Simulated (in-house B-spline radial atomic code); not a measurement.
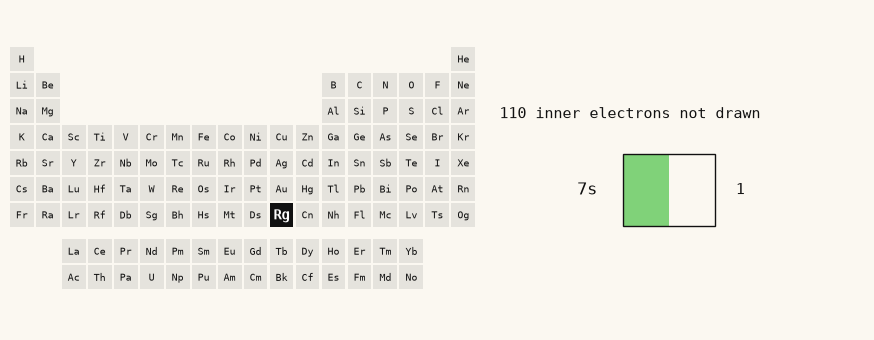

Figure 1. Left, the place of roentgenium in the periodic table; right, the outer shells as the input fills them: a box for each of the 2l + 1 orbitals, shaded by the share of the shell that is filled, with the electron count at the right.

**Run report: Rg, RPA and GW calculation**

System: Rg, configuration [Rn] 5f14 6d10 7s1.
Method: RPA, second-order and SOSEX correlation energies and G0W0 (contour deformation) on a scalar-relativistic (spin-free one-electron X2C) mean field, all electrons, B-spline basis (in-house B-spline radial atomic code).

Input:
```
Z = 111
electrons = 111.0
configuration = [Rn] 5f14 6d10 7s1
hamiltonian = x2c
method = r2scan
lmax = 9
frozen_shells = 5
rms_radius = 6.0522139476378785
spin_polarised = True
box_radius = 40.0
intervals = 71
```

Launched within a batch (the task file carries these settings):
```bash
python <driver script> task.json out
```

The program writes its results to a structured record and prints no log; tables and figures of this report are taken from that record.

What the run reported:

- outcome: refused by the program
- hardware: 1 thread of Arm Neoverse V2, 24 GiB of memory available, shared host

Diagnosis:

The program refused the input; the driver noted: an empty level lies below or at an occupied one.

The run behind this lasted 0.6 s of wall time on one thread of Arm Neoverse V2. The machine was shared with other jobs.
